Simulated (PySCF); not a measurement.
# Run report: C₄H₅B₂N, core-level calculation

System: C₄H₅B₂N, SMILES BNBC#CC#C.
Method: delta-SCF UKS PBE0, pcX-2 on the ionised atom, pcseg-1 elsewhere, spin-free X2C (PySCF 2.14.0).

Figures and captions count atoms from 1; the log counts them from 0 in places.

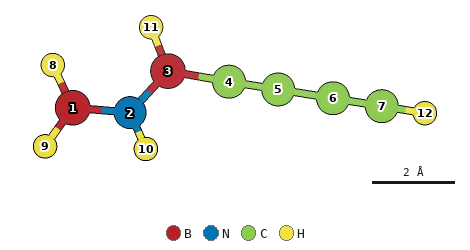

The input geometry (ball-and-stick view, seen at a tilt; atoms are numbered from 1 in the order of the input). Bond lengths as drawn: B–C 1.52 Å, B–H 1.21 Å, B–N 1.42 Å, C–C 1.22 to 1.37 Å, C–H 1.07 Å and H–N 1.02 Å.

### Results in brief

- outcome: converged
- hardware: 1 CPU thread, shared host
- wall time: 44 s
- peak memory: 0.66 GiB

### Notes

The core-hole state is spin-contaminated.

### Input file
```
{"job": {"kind": "xps", "xc": "PBE0"}, "charge": 0, "multiplicity": 1}
B     -2.580216    -0.611199     0.070256
N     -1.174447    -0.430309     0.132184
B     -0.498062     0.659787     0.748332
C      1.024491     0.733187     0.744175
C      2.249293     0.806270     0.752836
C      3.614684     0.886834     0.759964
C      4.830091     0.956310     0.764778
H     -3.296083     0.216593     0.577311
H     -3.025891    -1.586590    -0.487163
H     -0.593166    -1.141698    -0.302704
H     -1.147892     1.527381     1.277523
H      5.903281     1.018224     0.768218
```

The first line tells a small driver script what to run in PySCF; the rest is the geometry in Å.

Launched with:
```bash
OMP_NUM_THREADS=1 python <driver script> task.json out
```

### What the program printed
```
ground state, core basis on atom 0 (B), 154 functions
  cycle   1  E = -259.52292249  |g| = 3.49e-01
  cycle   2  E = -259.51088427  |g| = 4.12e-01
  cycle   3  E = -259.54649574  |g| = 1.76e-01
  cycle   4  E = -259.55494180  |g| = 4.81e-02
  cycle   5  E = -259.55550869  |g| = 1.67e-02
  cycle   6  E = -259.55557755  |g| = 2.31e-03
  cycle   7  E = -259.55557860  |g| = 1.20e-03
  cycle   8  E = -259.55557938  |g| = 5.21e-04
  cycle   9  E = -259.55557964  |g| = 5.41e-05
  E(ground) = -259.55515921 Eh
hole in B 1s of atom 0
  cycle   1  E = -251.94614857  |g| = 1.16e+00
[... 116 cycles left out ...]
  cycle   4  E = -248.74278380  |g| = 4.97e-01
  cycle   5  E = -248.87103250  |g| = 2.29e-01
  cycle   6  E = -248.89600425  |g| = 3.78e-02
  cycle   7  E = -248.89684659  |g| = 1.51e-02
  cycle   8  E = -248.89702062  |g| = 7.54e-03
  cycle   9  E = -248.89710606  |g| = 4.22e-03
  cycle  10  E = -248.89721029  |g| = 2.34e-03
  cycle  11  E = -248.89723053  |g| = 1.41e-03
  cycle  12  E = -248.89723263  |g| = 5.74e-04
  cycle  13  E = -248.89723371  |g| = 2.59e-04
  E(ion) = -248.89698793 Eh   <S^2> = 0.8206   hole on atom = 1.000   binding energy = 290.279 eV
```

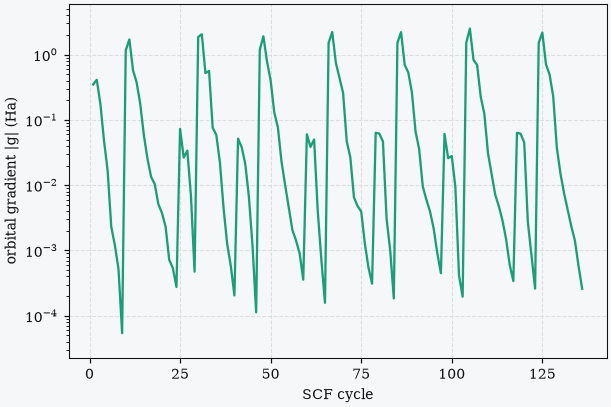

Convergence of the self-consistent field: orbital gradient |g| against the SCF cycle. All cycles printed in the log are drawn one after another.

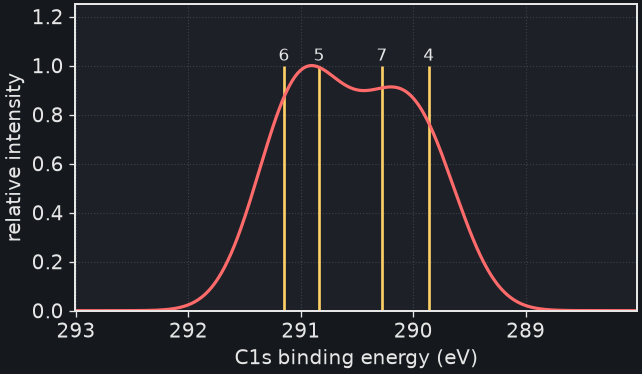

C1s binding energies by ΔSCF of the atoms computed, labelled by atom number, with a Gaussian envelope of 0.8 eV full width. They run from 289.86 eV (atom 4) to 291.15 eV (atom 6).

Hardware used: one thread of Intel Xeon 6975P-C. The machine was shared with other jobs.
